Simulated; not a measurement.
A series of calculations on C₂H₅FOSSi

### Relaxation

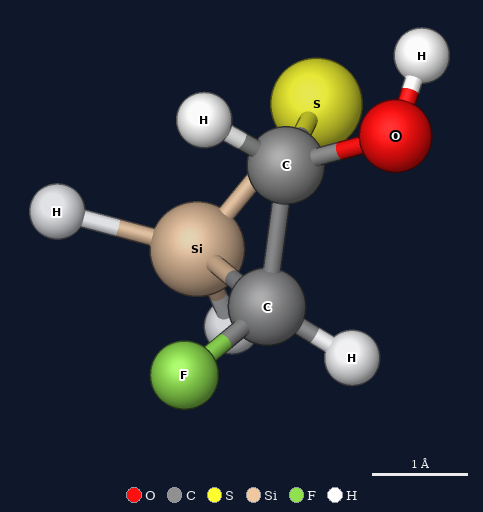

This is the input geometry for a relaxation of C$_{2}$H$_{5}$FOSSi. The picture is a ball-and-stick view, seen from a free direction.

The run was meant to prepare an end point of a later path (torsion) calculation, from a guessed geometry; whether the relaxed structure still is that end point isn't judged here.

Theory: RKS PBE0/STO-3G.

Input
```yaml
crystal:
  periodic: [false, false, false]
  atoms:
    - { symbol: O, position_ang: [0.6375, -1.8689, -1.1268] }
    - { symbol: C, position_ang: [0.2972, -0.9069, -0.0741] }
    - { symbol: S, position_ang: [1.5974, 0.3879, -0.0479] }
    - { symbol: Si, position_ang: [0.0124, 1.4459, 0.6719] }
    - { symbol: C, position_ang: [-0.9054, 0.0625, -0.3446] }
    - { symbol: F, position_ang: [-2.1002, -0.301, 0.1901] }
    - { symbol: H, position_ang: [1.5834, -1.9179, -1.0884] }
    - { symbol: H, position_ang: [0.266, -1.4403, 0.8666] }
    - { symbol: H, position_ang: [-0.1578, 1.3183, 2.1933] }
    - { symbol: H, position_ang: [-0.142, 2.8101, 0.1411] }
    - { symbol: H, position_ang: [-1.0233, 0.3534, -1.3605] }
basis:
  gaussian: { orbitals: STO-3G }
hamiltonian:
  xc: pbe0
relax:
  f_tol: 0.015
  max_steps: 40
```

Run as
```bash
dft run input.yaml --threads 1 --pin off --max-ram 2048MiB --backend cpu --events-out ev --progress --plain --runs-dir out
```

### What does the optimiser find from here?

The atom that moves furthest after the best rigid fit is H9 (0.45 Å). By element the largest moves are H 0.45 Å, S 0.44 Å, O 0.43 Å, F 0.28 Å, C 0.16 Å, Si 0.08 Å. Some distances before and after: Si4–H9 1.536 → 1.448 Å, S3–Si4 2.037 → 2.120 Å, O1–H7 0.948 → 1.020 Å, C5–H11 1.063 → 1.115 Å. Bond angles that change, for instance: C2–C5–H11 114.8° → 106.2°, O1–C2–S3 108.0° → 116.3°, O1–C2–C5 117.4° → 109.2°. Among other motions, torsion angles change about O1–C2 by about 40°. The energy falls by 24.7 kcal/mol in 10 accepted moves (11 points after the start). The largest force component goes from 5.6 to 0.0041 eV/Å. The line search rejected the trial step at point 4 of the run, counted from 0.

The structure at the end:

```xyz
11

O     0.6118   -1.5345   -1.3931
C     0.4291   -0.8813   -0.1209
S     1.7381    0.3656    0.3667
Si   -0.0091    1.5214    0.6888
C    -0.8605    0.0523   -0.1920
F    -2.0138   -0.5326    0.3316
H     1.3516   -2.2081   -1.1937
H     0.3046   -1.6254    0.7003
H    -0.3886    1.6903    2.0760
H    -0.0831    2.8077    0.0280
H    -1.0149    0.2877   -1.2710
```

The end point in the same view:

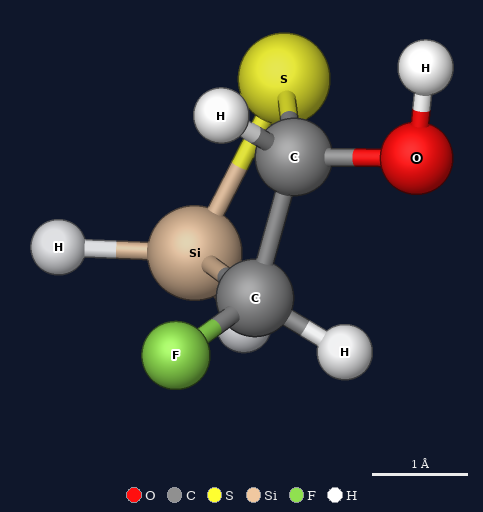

Limits of the set-up: STO-3G is a minimal basis, so the numbers are rough.

### Relaxation

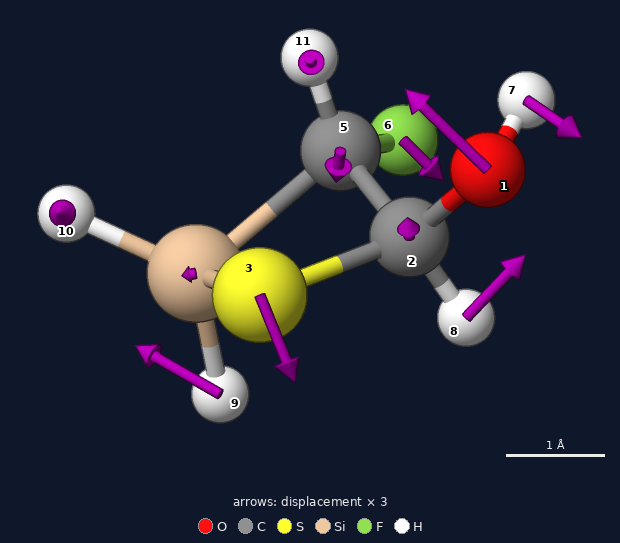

A relaxation of C2H5FOSSi. The starting structure is drawn; purple arrows show the displacements, 3 times their true length. The two geometries are superimposed by the best rigid fit.

The picture is a ball-and-stick view, seen at a tilt.

The run was meant to prepare an end point of a later path (torsion) calculation, from a guessed geometry; whether the relaxed structure still is that end point isn't judged here.

Level of theory: RKS PBE0/STO-3G. (no spin polarisation; force threshold 0.015 eV/Å; at most 40 steps)

What did the optimiser do to the structure, and how much energy did it gain?

Answer. Over 9 accepted moves (10 points after the start) the energy falls by 0.930 eV. The largest force component goes from 4.5 to 0.014 eV/Å. The line search rejected the trial step at point 9 of the run, counted from 0. The largest move after the best rigid fit is that of the O atom, 0.40 Å. Largest moves by element: O 0.40 Å, H 0.36 Å, S 0.33 Å, F 0.21 Å, C 0.15 Å, Si 0.05 Å. Some distances before and after: H–Si 1.536 → 1.448 Å, S–Si 2.037 → 2.124 Å, H–O 0.948 → 1.021 Å, C–H 1.063 → 1.115 Å. Among the angles between lasting bonds that change: C–C–H 114.8° → 106.7°, Si–C–F 113.5° → 121.3°, C–C–H 115.6° → 108.2°. Among other motions, torsion angles change about C–O by about 50°. Cost: 61 s on 1 thread of AMD EPYC 7R43 64-Core Processor (Zen 3), on a shared host, peak memory 0.19 GiB.

Limits of the set-up: STO-3G is a minimal basis, so the numbers are rough.

### Path

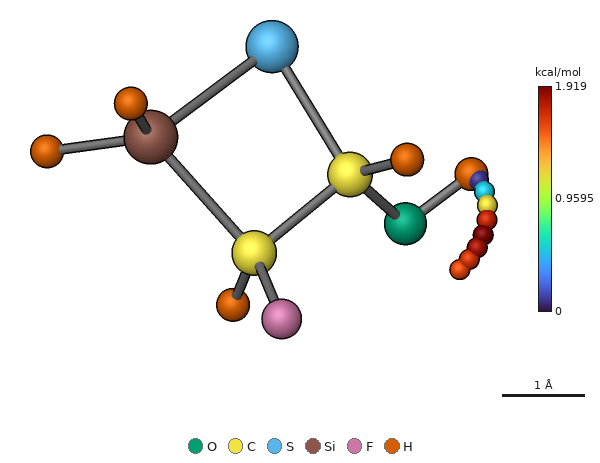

NEB run on C2H5FOSSi. Images are numbered from 0 (start) to 8 (end). The start is drawn whole; smaller spheres mark the moving atoms (H) in the later images, joined by lines and coloured by the energy of the image relative to the start. A ball-and-stick model, seen at a tilt.

Level of theory: RKS PBE0/STO-3G. Set-up: 7 movable images; climbing image; force threshold 0.03 eV/Å; iteration limit 24; starting path through a guess of the saddle point.

### What moves, how far, and at what cost in energy?

The motion is a rotation about the C–O bond by about 95°. No bond forms or breaks between the ends. Bond angles that change up to the highest image, for instance: O–C–C 109.2° → 113.8°, O–C–S 116.3° → 112.0°. The energy climbs by 1.92 kcal/mol to image 5 and then falls by 0.33 kcal/mol, so the end point sits at +1.59 kcal/mol. The band is converged. At the top, the vibrational analysis gives one imaginary mode (261i cm⁻¹), as a transition state must have.

Limits of the set-up: STO-3G is a minimal basis, so the numbers are rough.
